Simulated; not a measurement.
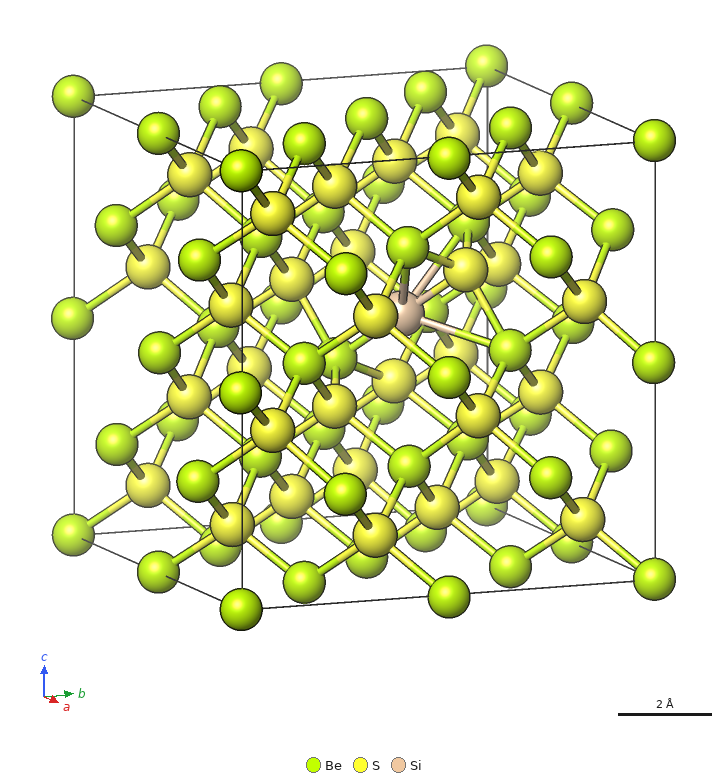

Fig. 1: The input geometry (ball-and-stick view of the cell of the calculation, seen at an oblique angle).

Run report: Be32S32Si, geometry relaxation (part 1 of 2)

System: Be32S32Si (defect cell, 65 atoms in the cell).
Method: DFT, PBEsol, PAW, plane waves.

**Output**
```
Pseudopotentials: kind: paw
Functional definition: PBEsol
  exchange = pbesol_x
  correlation = pbesol_c
Crystal: 65 atoms, lattice volume = 905.914 Å³
Basis set: ecut = 420 eV, 17773 PW (Γ), exchange–correlation on 144×144×144 points (8 copies of the dense FFT grid, shifted against one another)
Bands: 195, of which v1, the nominal top of the filled ones, is band 130 counted from 1 (129 counted from 0)
Symmetry: 1 space group operations
k-points: 1
Non-local potential: Be, projectors of the file, l = 0: 2, l = 1: 2, l = 2: 1
Non-local potential: S, projectors of the file, l = 0: 2, l = 1: 2, l = 2: 2
Non-local potential: Si, projectors of the file, l = 0: 2, l = 1: 2, l = 2: 2
PAW form: soft (Blöchl's): semilocal exchange-correlation on the pseudo side does not see the compensation charge
PAW frozen core: Be, regenerated for the run's functional, and the local potential with it (the file was generated under x = pbe(κ = 0.804, μ = 0.2195149727645171), c = pbe(β = 0.06672455060314922))
PAW frozen core: S, regenerated for the run's functional, and the local potential with it (the file was generated under x = pbe(κ = 0.804, μ = 0.2195149727645171), c = pbe(β = 0.06672455060314922))
PAW frozen core: Si, regenerated for the run's functional, and the local potential with it (the file was generated under x = pbe(κ = 0.804, μ = 0.2195149727645171), c = pbe(β = 0.06672455060314922))
PAW one-centre angular grid: Be, 110 points (default); XC on 64 Gauss nodes
PAW one-centre angular grid: S, 110 points (default); XC on 64 Gauss nodes
PAW one-centre angular grid: Si, 110 points (default); XC on 64 Gauss nodes
Initial density: superposition of atomic densities (neutral atoms: chi_scale 0, normalization atom), corrected by the library's trained network
Initial wavefunctions: pseudopotential atomic-orbital guess
Functional: x = pbesol(κ = 0.804, μ = 0.12345679012345678), c = pbesol(β = 0.046)
SCF iter   1: F=—  HF=-31889.349005 eV  |F-HF|=—  |Δ(HF+E_count)|=         —  Δρ=6.91e-3  dr2=8.24e-1  ethr=1.77e-3  ⟨swp⟩=9.0  Hψ=997  notcnv=0  defer=41
preconditioner: auto → Resta (q_TF=auto, 2.216 Å⁻¹)  ε∞=4.3  [insulator: Δε(μ)=0.040 eV  Ē_g=10.989 eV  σ=0.010 eV  W_gap=0.76  n_scr=170 (ndim 8)  ℏωp=19.9 eV  f_vac=0.000  D(μ)=41.93/eV (n_scr^D=364)  ε∞_Penn≈4.3]
SCF iter   2: F=—  HF=-31889.236108 eV  |F-HF|=—  |Δ(HF+E_count)|=   1.13e-1  Δρ=6.87e-3  dr2=7.12e-1  ethr=3.17e-4  ⟨swp⟩=2.0  Hψ=232  notcnv=0  defer=60
SCF iter   3: F=—  HF=-31889.206037 eV  |F-HF|=—  |Δ(HF+E_count)|=   3.01e-2  Δρ=4.75e-3  dr2=3.46e-1  ethr=2.74e-4  ⟨swp⟩=2.0  Hψ=141  notcnv=0  defer=60
SCF iter   4: F=—  HF=-31889.180211 eV  |F-HF|=—  |Δ(HF+E_count)|=   2.58e-2  Δρ=2.56e-3  dr2=9.92e-2  ethr=1.33e-4  ⟨swp⟩=1.0  Hψ=135  notcnv=0  defer=60
SCF iter   5: F=—  HF=-31889.176805 eV  |F-HF|=—  |Δ(HF+E_count)|=   3.41e-3  Δρ=2.14e-3  dr2=7.17e-2  ethr=3.81e-5  ⟨swp⟩=2.0  Hψ=140  notcnv=0  defer=60
SCF iter   6: F=—  HF=-31889.174249 eV  |F-HF|=—  |Δ(HF+E_count)|=   2.56e-3  Δρ=8.44e-4  dr2=1.04e-2  ethr=2.76e-5  ⟨swp⟩=1.0  Hψ=135  notcnv=0  defer=60
SCF iter   7: F=—  HF=-31889.174747 eV  |F-HF|=—  |Δ(HF+E_count)|=   4.97e-4  Δρ=1.11e-3  dr2=1.89e-2  ethr=4.00e-6  ⟨swp⟩=2.0  Hψ=196  notcnv=0  defer=60
SCF iter   8: F=—  HF=-31889.173869 eV  |F-HF|=—  |Δ(HF+E_count)|=   8.78e-4  Δρ=1.30e-4  dr2=2.62e-4  ethr=4.00e-6  ⟨swp⟩=1.0  Hψ=135  notcnv=0  defer=60
SCF iter   9: F=-31889.173854 eV  HF=-31889.173865 eV  |F-HF|=1.08e-5  |Δ(HF+E_count)|=   3.47e-6  Δρ=3.72e-5  dr2=1.97e-5  ethr=8.65e-9  ⟨swp⟩=15.0  Hψ=1250  notcnv=0
SCF 1 converged in 9 iterations: F = -31889.173854 eV  dr2 = 1.97e-5
  greatest PAW one-centre occupation: 0.876 electrons in one spin orbital (limit 2), on the S atom at site 39 (counted from 0), in its partial waves of l = 0
relax step   1: F+E_penalty+E_count = -31889.17385444 eV  Δ(F+E_penalty+E_count) = +0.000e0 eV  max|allowed force component| = 3.355e0 eV/Å  Δτ_max = 0.0000 Å  (9 SCF iters, dr2 threshold 2.25e-5 eV, accepted)
Initial density: handed on by an earlier stage of this run
Initial wavefunctions: those handed on with the density
iter 1 solved again at ethr=3.19e-4 eV; its pass at ethr=3.10e-3 eV (dr2=8.28e-1 eV) is discarded
SCF iter   1: F=—  HF=-31891.238212 eV  |F-HF|=—  |Δ(HF+E_count)|=         —  Δρ=8.81e-3  dr2=8.02e-1  ethr=3.19e-4  ⟨swp⟩=1.0  Hψ=780  notcnv=0  defer=57
preconditioner: auto → Resta (q_TF=auto, 2.216 Å⁻¹)  ε∞=4.3  [insulator: Δε(μ)=0.138 eV  Ē_g=11.005 eV  σ=0.010 eV  W_gap=1.00  n_scr=170 (ndim 8)  ℏωp=19.9 eV  f_vac=0.000  D(μ)=0.40/eV (n_scr^D=0)  ε∞_Penn≈4.3]
SCF iter   2: F=—  HF=-31891.083979 eV  |F-HF|=—  |Δ(HF+E_count)|=   1.54e-1  Δρ=4.94e-3  dr2=2.47e-1  ethr=3.08e-4  ⟨swp⟩=3.0  Hψ=245  notcnv=0  defer=57
SCF iter   3: F=—  HF=-31891.104587 eV  |F-HF|=—  |Δ(HF+E_count)|=   2.06e-2  Δρ=5.98e-3  dr2=5.24e-1  ethr=9.50e-5  ⟨swp⟩=2.0  Hψ=244  notcnv=0  defer=57
SCF iter   4: F=—  HF=-31891.058715 eV  |F-HF|=—  |Δ(HF+E_count)|=   4.59e-2  Δρ=1.43e-3  dr2=1.69e-2  ethr=9.50e-5  ⟨swp⟩=2.0  Hψ=144  notcnv=0  defer=57
SCF iter   5: F=—  HF=-31891.059147 eV  |F-HF|=—  |Δ(HF+E_count)|=   4.32e-4  Δρ=1.80e-3  dr2=4.66e-2  ethr=6.51e-6  ⟨swp⟩=2.0  Hψ=333  notcnv=0  defer=57
SCF iter   6: F=—  HF=-31891.057686 eV  |F-HF|=—  |Δ(HF+E_count)|=   1.46e-3  Δρ=8.79e-4  dr2=1.07e-2  ethr=6.51e-6  ⟨swp⟩=2.0  Hψ=241  notcnv=0  defer=57
SCF iter   7: F=—  HF=-31891.057309 eV  |F-HF|=—  |Δ(HF+E_count)|=   3.77e-4  Δρ=6.63e-4  dr2=6.89e-3  ethr=4.11e-6  ⟨swp⟩=1.0  Hψ=138  notcnv=0  defer=57
SCF iter   8: F=—  HF=-31891.057013 eV  |F-HF|=—  |Δ(HF+E_count)|=   2.96e-4  Δρ=6.42e-5  dr2=5.09e-5  ethr=2.65e-6  ⟨swp⟩=1.0  Hψ=138  notcnv=0  defer=57
relax step   2: F+E_penalty+E_count = -31891.05699907 eV  Δ(F+E_penalty+E_count) = -1.883e0 eV  max|allowed force component| = 1.489e0 eV/Å  Δτ_max = 0.1932 Å  (9 SCF iters, dr2 threshold 1.00e-4 eV, accepted)
preconditioner: auto → Resta (q_TF=auto, 2.216 Å⁻¹)  ε∞=4.3  [insulator: Δε(μ)=0.352 eV  Ē_g=11.000 eV  σ=0.010 eV  W_gap=1.00  n_scr=170 (ndim 8)  ℏωp=19.9 eV  f_vac=0.000  D(μ)=0.00/eV (n_scr^D=0)  ε∞_Penn≈4.3]
relax step   3: F+E_penalty+E_count = -31891.70702710 eV  Δ(F+E_penalty+E_count) = -6.500e-1 eV  max|allowed force component| = 1.441e0 eV/Å  Δτ_max = 0.1959 Å  (6 SCF iters, dr2 threshold 1.00e-4 eV, accepted)
preconditioner: auto → Resta (q_TF=auto, 2.216 Å⁻¹)  ε∞=4.3  [insulator: Δε(μ)=0.596 eV  Ē_g=11.001 eV  σ=0.010 eV  W_gap=1.00  n_scr=170 (ndim 8)  ℏωp=19.9 eV  f_vac=0.000  D(μ)=0.00/eV (n_scr^D=0)  ε∞_Penn≈4.3]
relax step   4: F+E_penalty+E_count = -31892.22851968 eV  Δ(F+E_penalty+E_count) = -5.215e-1 eV  max|allowed force component| = 1.136e0 eV/Å  Δτ_max = 0.1953 Å  (5 SCF iters, dr2 threshold 1.00e-4 eV, accepted)
preconditioner: auto → Resta (q_TF=auto, 2.216 Å⁻¹)  ε∞=4.3  [insulator: Δε(μ)=1.053 eV  Ē_g=11.005 eV  σ=0.010 eV  W_gap=1.00  n_scr=170 (ndim 8)  ℏωp=19.9 eV  f_vac=0.000  D(μ)=0.00/eV (n_scr^D=0)  ε∞_Penn≈4.3]
relax step   5: F+E_penalty+E_count = -31892.68626720 eV  Δ(F+E_penalty+E_count) = -4.577e-1 eV  max|allowed force component| = 1.111e0 eV/Å  Δτ_max = 0.1952 Å  (5 SCF iters, dr2 threshold 1.00e-4 eV, accepted)
preconditioner: auto → Resta (q_TF=auto, 2.216 Å⁻¹)  ε∞=4.3  [insulator: Δε(μ)=1.357 eV  Ē_g=11.009 eV  σ=0.010 eV  W_gap=1.00  n_scr=170 (ndim 8)  ℏωp=19.9 eV  f_vac=0.000  D(μ)=0.00/eV (n_scr^D=0)  ε∞_Penn≈4.3]
relax step   6: F+E_penalty+E_count = -31892.99237786 eV  Δ(F+E_penalty+E_count) = -3.061e-1 eV  max|allowed force component| = 8.981e-1 eV/Å  Δτ_max = 0.1684 Å  (5 SCF iters, dr2 threshold 1.00e-4 eV, accepted)
preconditioner: auto → Resta (q_TF=auto, 2.216 Å⁻¹)  ε∞=4.3  [insulator: Δε(μ)=1.400 eV  Ē_g=11.025 eV  σ=0.010 eV  W_gap=1.00  n_scr=170 (ndim 8)  ℏωp=19.9 eV  f_vac=0.000  D(μ)=0.00/eV (n_scr^D=0)  ε∞_Penn≈4.3]
relax step   7: F+E_penalty+E_count = -31893.29448325 eV  Δ(F+E_penalty+E_count) = -3.021e-1 eV  max|allowed force component| = 7.678e-1 eV/Å  Δτ_max = 0.2000 Å  (5 SCF iters, dr2 threshold 1.00e-4 eV, accepted)
preconditioner: auto → Resta (q_TF=auto, 2.216 Å⁻¹)  ε∞=4.3  [insulator: Δε(μ)=1.437 eV  Ē_g=11.015 eV  σ=0.010 eV  W_gap=1.00  n_scr=170 (ndim 8)  ℏωp=19.9 eV  f_vac=0.000  D(μ)=0.00/eV (n_scr^D=0)  ε∞_Penn≈4.3]
relax step   8: F+E_penalty+E_count = -31893.34003819 eV  Δ(F+E_penalty+E_count) = -4.555e-2 eV  max|allowed force component| = 5.817e-1 eV/Å  Δτ_max = 0.2000 Å  (5 SCF iters, dr2 threshold 1.00e-4 eV, accepted)
SCF iter   1: F=—  HF=-31893.364944 eV  |F-HF|=—  |Δ(HF+E_count)|=         —  Δρ=1.69e-3  dr2=1.99e-2  ethr=9.92e-5  ⟨swp⟩=5.0  Hψ=382  notcnv=0  defer=61
preconditioner: auto → Resta (q_TF=auto, 2.216 Å⁻¹)  ε∞=4.3  [insulator: Δε(μ)=1.374 eV  Ē_g=11.019 eV  σ=0.010 eV  W_gap=1.00  n_scr=170 (ndim 8)  ℏωp=19.9 eV  f_vac=0.000  D(μ)=0.00/eV (n_scr^D=0)  ε∞_Penn≈4.3]
SCF iter   2: F=—  HF=-31893.361000 eV  |F-HF|=—  |Δ(HF+E_count)|=   3.94e-3  Δρ=8.89e-4  dr2=4.88e-3  ethr=7.66e-6  ⟨swp⟩=2.0  Hψ=324  notcnv=0  defer=61
SCF iter   3: F=—  HF=-31893.359824 eV  |F-HF|=—  |Δ(HF+E_count)|=   1.18e-3  Δρ=9.39e-5  dr2=8.06e-5  ethr=1.88e-6  ⟨swp⟩=2.0  Hψ=234  notcnv=0  defer=61
SCF iter   4: F=-31893.359816 eV  HF=-31893.359817 eV  |F-HF|=7.73e-7  |Δ(HF+E_count)|=   6.70e-6  Δρ=2.23e-5  dr2=5.67e-6  ethr=3.10e-8  ⟨swp⟩=12.0  Hψ=1032  notcnv=0
SCF 9 converged in 4 iterations: F = -31893.359816 eV  dr2 = 5.67e-6
  greatest PAW one-centre occupation: 0.869 electrons in one spin orbital (limit 2), on the S atom at site 39 (counted from 0), in its partial waves of l = 0
relax step   9: F+E_penalty+E_count = -31893.35981617 eV  Δ(F+E_penalty+E_count) = -1.978e-2 eV  max|allowed force component| = 1.328e-1 eV/Å  Δτ_max = 0.0699 Å  (4 SCF iters, dr2 threshold 1.00e-4 eV, accepted)
SCF iter   1: F=—  HF=-31893.365066 eV  |F-HF|=—  |Δ(HF+E_count)|=         —  Δρ=8.77e-4  dr2=5.65e-3  ethr=1.67e-5  ⟨swp⟩=5.0  Hψ=381  notcnv=0  defer=61
preconditioner: auto → Resta (q_TF=auto, 2.216 Å⁻¹)  ε∞=4.3  [insulator: Δε(μ)=1.387 eV  Ē_g=11.017 eV  σ=0.010 eV  W_gap=1.00  n_scr=170 (ndim 8)  ℏωp=19.9 eV  f_vac=0.000  D(μ)=0.00/eV (n_scr^D=0)  ε∞_Penn≈4.3]
SCF iter   2: F=—  HF=-31893.363927 eV  |F-HF|=—  |Δ(HF+E_count)|=   1.14e-3  Δρ=4.55e-4  dr2=1.29e-3  ethr=2.17e-6  ⟨swp⟩=2.0  Hψ=227  notcnv=0  defer=61
SCF iter   3: F=—  HF=-31893.363638 eV  |F-HF|=—  |Δ(HF+E_count)|=   2.90e-4  Δρ=5.91e-5  dr2=2.88e-5  ethr=4.96e-7  ⟨swp⟩=2.0  Hψ=263  notcnv=0  defer=61
SCF iter   4: F=—  HF=-31893.363653 eV  |F-HF|=—  |Δ(HF+E_count)|=   1.49e-5  Δρ=1.21e-5  dr2=1.53e-6  ethr=1.11e-8  ⟨swp⟩=2.0  Hψ=233  notcnv=0  defer=61
SCF iter   5: F=-31893.363653 eV  HF=-31893.363653 eV  |F-HF|=4.93e-8  |Δ(HF+E_count)|=   6.64e-8  Δρ=3.01e-6  dr2=1.50e-7  ethr=4.24e-10  ⟨swp⟩=11.0  Hψ=1056  notcnv=0
SCF 10 converged in 5 iterations: F = -31893.363653 eV  dr2 = 1.50e-7
relax step  10: F+E_penalty+E_count = -31893.36365287 eV  Δ(F+E_penalty+E_count) = -3.837e-3 eV  max|allowed force component| = 6.696e-2 eV/Å  Δτ_max = 0.0375 Å  (5 SCF iters, dr2 threshold 1.10e-6 eV, accepted)
SCF iter   1: F=—  HF=-31893.364138 eV  |F-HF|=—  |Δ(HF+E_count)|=         —  Δρ=2.19e-4  dr2=3.85e-4  ethr=1.46e-6  ⟨swp⟩=3.0  Hψ=372  notcnv=0  defer=61
preconditioner: auto → Resta (q_TF=auto, 2.216 Å⁻¹)  ε∞=4.3  [insulator: Δε(μ)=1.385 eV  Ē_g=11.015 eV  σ=0.010 eV  W_gap=1.00  n_scr=170 (ndim 8)  ℏωp=19.9 eV  f_vac=0.000  D(μ)=0.00/eV (n_scr^D=0)  ε∞_Penn≈4.3]
SCF iter   2: F=—  HF=-31893.364044 eV  |F-HF|=—  |Δ(HF+E_count)|=   9.39e-5  Δρ=1.13e-4  dr2=8.96e-5  ethr=1.48e-7  ⟨swp⟩=2.0  Hψ=227  notcnv=0  defer=61
SCF iter   3: F=—  HF=-31893.364070 eV  |F-HF|=—  |Δ(HF+E_count)|=   2.55e-5  Δρ=1.45e-5  dr2=1.70e-6  ethr=3.44e-8  ⟨swp⟩=2.0  Hψ=232  notcnv=0  defer=61
SCF iter   4: F=—  HF=-31893.364070 eV  |F-HF|=—  |Δ(HF+E_count)|=   1.91e-7  Δρ=3.02e-6  dr2=1.09e-7  ethr=6.54e-10  ⟨swp⟩=2.0  Hψ=263  notcnv=0  defer=61
SCF iter   5: F=-31893.364070 eV  HF=-31893.364070 eV  |F-HF|=1.85e-9  |Δ(HF+E_count)|=   5.65e-9  Δρ=8.77e-7  dr2=1.11e-8  ethr=3.85e-11  ⟨swp⟩=10.0  Hψ=864  notcnv=0
SCF 11 converged in 5 iterations: F = -31893.364070 eV  dr2 = 1.11e-8
relax step  11: F+E_penalty+E_count = -31893.36406968 eV  Δ(F+E_penalty+E_count) = -4.168e-4 eV  max|allowed force component| = 1.013e-2 eV/Å  Δτ_max = 0.0058 Å  (5 SCF iters, accepted)
```

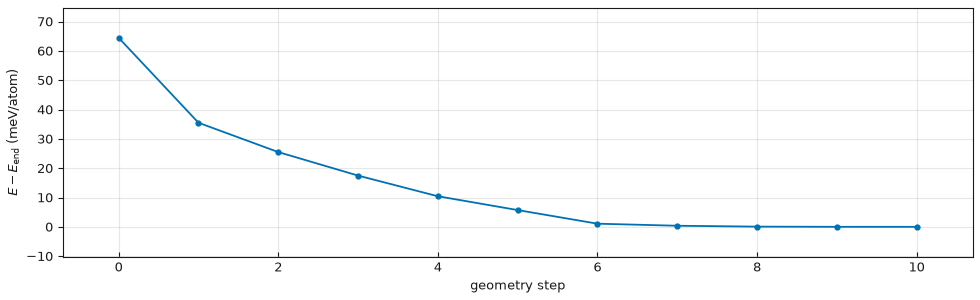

Fig. 2: Progress of the relaxation, step by step (the first geometry is step 0 here and step 1 in the log).

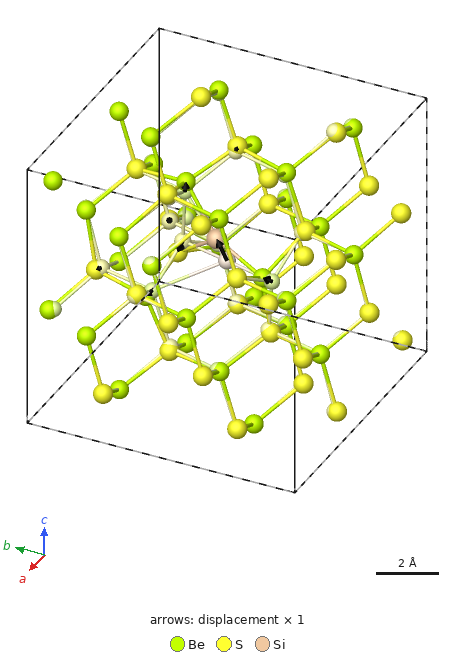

Fig. 3: Start (faint) and end (solid) with the displacements as black arrows, at true length (ball-and-stick view of the cell of the calculation (origin shifted), seen at an oblique angle). After 10 geometry steps the energy has fallen by 64.5 meV per atom. The largest force component goes from 3.4 to 0.01 eV/Å. Si65 moves most: 0.79 Å. Largest moves by element: Si 0.79 Å, S 0.56 Å, Be 0.40 Å. The lattice vectors keep their values. Among the contacts that change: Be32–S40 2.030 → 2.944 Å, Be32–Si65 2.634 → 2.120 Å, Be24–Si65 2.630 → 3.030 Å, Be16–Si65 2.636 → 3.024 Å. Bonds break: Be32–S40 (2.03 → 2.94 Å). Among the angles that change: Be8–Si65–S40 178.1° → 122.9°, Be32–Si65–S40 50.1° → 89.7°, S61–Be8–Si65 86.4° → 120.0°. (Atoms are counted from 1 in the order of the input.)

```
SCF converged after 5 iterations
Free energy (F): -31893.364070 eV
Harris-Foulkes:  -31893.364070 eV  (|F-HF|=1.85e-9)
Internal energy: -31893.364070 eV  (E = F + TS)
E sigma→0 (E₀):  -31893.364070 eV
Fermi energy:    7.857832 eV
--- Per-component energies (eV) ---
  E_band       = 103.852500
  E_kinetic    = 4165.185761
  E_local      = -3652.282701  (includes V_loc(G=0)·N_el)
  E_nonlocal   = 1084.946564
  E_hartree    = 1125.960052
  E_xc         = -3780.471642
  E_vxc        = -3538.493757  (∫ρ·V_xc dr)
  E_paw        = -21027.077470  (= ΣΔE_a)
  E_vpaw       = -207.423919  (= ΣTr[D̂ρ^β])
  E_aug_tail   = 0.000046  (compensation charges beyond the density's cutoff)
  E_ewald      = -9811.943621
  E_core_change = 2.318941  (= ΣΔE_core)
  E_smearing   = -0.000000  (= −TS)
  E_closure    = -0.000000  (closes the sum)
  Σ components = -31893.364070   (vs F -31893.364070, Δ=0.00e0)
--- Forces (eV/Å), atoms counted from 1 ---
  atom   1  Be    -0.00222803     0.00406156     0.00281496
  atom   2  Be     0.00107665     0.00180312     0.00465993
  atom   3  Be     0.00104974     0.00697510     0.00187765
  atom   4  Be     0.00135522    -0.00083328    -0.00124923
  atom   5  Be    -0.00065511     0.00397265     0.00507765
  atom   6  Be    -0.00363037     0.00172517     0.00570664
  atom   7  Be    -0.00298584     0.00554504     0.00214760
  atom   8  Be    -0.00158799     0.00055663     0.00283091
  atom   9  Be     0.00241482    -0.00038198     0.00364370
  atom  10  Be     0.00090140    -0.00057335    -0.00326824
  atom  11  Be     0.00308975    -0.00113830     0.00462353
  atom  12  Be    -0.00042518     0.00075454     0.00903693
  atom  13  Be    -0.00055978     0.00302579    -0.00085994
  atom  14  Be     0.00620693     0.00018243     0.01012690
  atom  15  Be     0.00711954    -0.00196427     0.00355401
  atom  16  Be     0.00416733    -0.00176239     0.00564379
  atom  17  Be     0.00250605     0.00513394    -0.00141656
  atom  18  Be     0.00486322     0.00213549    -0.00540642
  atom  19  Be     0.00137227    -0.00043108     0.00100098
  atom  20  Be     0.00015677     0.00904116     0.00086417
  atom  21  Be    -0.00062783    -0.00075956     0.00319690
  atom  22  Be     0.00601941     0.00159723     0.00083272
  atom  23  Be     0.00627306     0.00775836     0.00145789
  atom  24  Be     0.00551513     0.00822403    -0.00201439
  atom  25  Be     0.00154032     0.00046893    -0.00080225
  atom  26  Be    -0.00004483    -0.00311581    -0.00300434
  atom  27  Be    -0.00024298    -0.00010800    -0.00081752
  atom  28  Be    -0.00066735     0.00182511    -0.00061416
  atom  29  Be    -0.00185976     0.00194580     0.00324692
  atom  30  Be     0.00356144     0.00045959     0.00135337
  atom  31  Be     0.00289564     0.00229510     0.00177096
  atom  32  Be     0.00172475    -0.00321189     0.00004377
  atom  33  S     -0.00055175    -0.00087124    -0.00024900
  atom  34  S     -0.00319290    -0.00146077     0.00122695
  atom  35  S     -0.00260092    -0.00009608    -0.00235933
  atom  36  S      0.00183503    -0.00257821    -0.00193314
  atom  37  S     -0.00106345    -0.00321505    -0.00301347
  atom  38  S     -0.00222294     0.00186519    -0.00249708
  atom  39  S     -0.00173636    -0.00267834    -0.00193887
  atom  40  S     -0.00070193     0.00120929    -0.00914597
  atom  41  S     -0.00060816    -0.00183578    -0.00276225
  atom  42  S      0.00251622    -0.00219086    -0.00360132
  atom  43  S     -0.00148941    -0.00162382    -0.00309468
  atom  44  S     -0.00216926     0.00238174    -0.00300655
```

A run of the PBEsol relaxation behind this (65 atoms in its input) took 28 s (wall time) on 8 threads of Intel Xeon 6975P-C. The command was `dft run in.yaml --threads 8 --pin off --max-ram 13300MiB --runs-dir r --events-out ev --progress --plain`. The host was shared with other jobs. The program was a development build.
